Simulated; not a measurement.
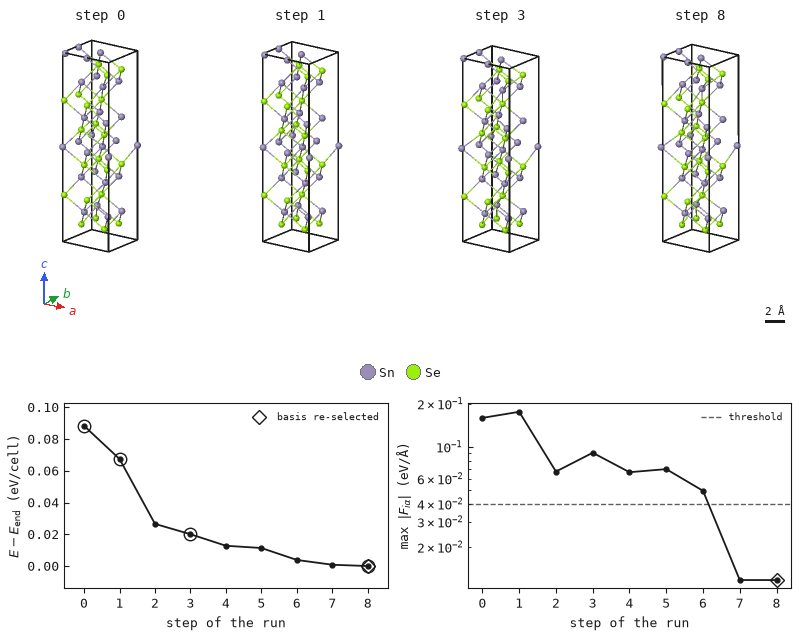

Frames of a relaxation of solid Sn8Se7 (a generated structure, set up in P1) (coarse preliminary run), marked on the history of the run. The picture is a ball-and-stick view of the larger cell on standard axes (3 times the calculation's cell) (origin shifted), seen slightly off an axis.

Case: 1 of 8 Se atoms taken out at random, relaxed further on a centred mesh.

The calculation used DFT PBE+D3(BJ), scalar-relativistic, plane waves, PAW.

Input
```yaml
crystal:
  lattice:
    - [-5.9630766765, 5.9636387271, -0.1575127479]
    - [-0.1552768709, 5.9658746041, -5.9653089517]
    - [-5.9666514889, 0.1539379355, -5.9666478871]
  atoms:
    - { symbol: Sn, position: [0.9858438764, 0.9847865334, 0.5206513426] }
    - { symbol: Sn, position: [0.98297909, 0.5125432507, 0.5110585086] }
    - { symbol: Sn, position: [0.0019696146, 0.0010902844, 0.9997583056] }
    - { symbol: Sn, position: [0.9876163932, 0.5196857405, 0.9863701903] }
    - { symbol: Sn, position: [0.511899329, 0.9828430999, 0.5103905009] }
    - { symbol: Sn, position: [0.4993644894, 0.4990226188, 0.4978275835] }
    - { symbol: Sn, position: [0.5173438428, 0.9901364236, 0.9888284664] }
    - { symbol: Sn, position: [0.5122164129, 0.5113163272, 0.9812362992] }
    - { symbol: Se, position: [0.2500908786, 0.7509140176, 0.748608574] }
    - { symbol: Se, position: [0.251003687, 0.2497877692, 0.7487872358] }
    - { symbol: Se, position: [0.2491073693, 0.750431221, 0.2502873044] }
    - { symbol: Se, position: [0.2506107541, 0.2503775697, 0.2494668155] }
    - { symbol: Se, position: [0.7500257103, 0.250225096, 0.7496844026] }
    - { symbol: Se, position: [0.7512182841, 0.7497348181, 0.2488107555] }
    - { symbol: Se, position: [0.7503791774, 0.2506803719, 0.2485926495] }
  symmetry: { detect: false }
basis:
  ecutwfc: 420
kpoints:
  mp_grid: { grid: [3, 3, 3] }
hamiltonian:
  xc: pbe
  dispersion: d3bj
scf:
  occupations: { method: gaussian, width: 0.1 }
  lower_state_search: "off"
output:
  forces: true
  stress: true
  eigenvalues: true
relax:
  adjacent_minimum: "off"
  f_tol: 0.04
  max_steps: 25
  cell: { stress_tol: 0.3 }
```

Run as
```bash
dft run input.yaml --threads 4 --pin off --max-ram 9216MiB --backend cpu --events-out ev --progress --plain --runs-dir out
```

### What happens along the run?

The energy falls by 88.3 meV per cell of the calculation in 7 accepted moves (8 points after the start). The largest force component goes from 0.16 to 0.012 eV/Å. The pressure goes from 0.34 to 0.01 GPa. At 1 point the geometry stayed and the basis and grid were re-selected for the new cell (energy shift of 0.8 meV per cell of the calculation at most each time). The largest moves relative to the cell, 0.27 Å, are those of Sn1 and Sn4. Sn1 goes along [−3 −1 1]. Largest moves by element: Sn 0.27 Å, Se 0.06 Å. Cell: a 8.219 → 8.375 Å (+1.9 %), b 8.213 → 8.344 Å (+1.6 %), c 20.934 → 20.469 Å (−2.2 %), γ 120.0° → 120.1°. Volume +1.1 %. Near-neighbour distances that change, for instance: Sn1–Se12 3.122 → 3.430 Å, Sn4–Se12 3.096 → 3.397 Å, Sn8–Se12 3.076 → 2.866 Å, Sn5–Se12 3.073 → 2.870 Å. Bond angles that change, for instance: Sn1–Se15–Sn4 94.7° → 107.0°, Se11–Sn1–Se13 173.1° → 161.5°, Se10–Sn4–Se14 173.9° → 162.6°. The space group stays P1 (No. 1). From step 0 to 1: Sn8 moves most (0.08 Å), volume +1.5 %, energy −20.9 meV per cell of the calculation. From step 1 to 3: Sn1 moves most (0.22 Å), volume −0.8 %, energy −47.4 meV per cell of the calculation. From step 3 to 8: Sn4 moves most (0.13 Å), volume +0.5 %, energy −20.0 meV per cell of the calculation.

The PBE+D3(BJ) cell relaxation behind this (15 atoms in its input) took 3.5 min of wall time on 4 threads of Intel Xeon Platinum 8259CL (Skylake/Cascade Lake), with a peak memory of 1.7 GiB. The host was shared with other jobs. The program was a development build.
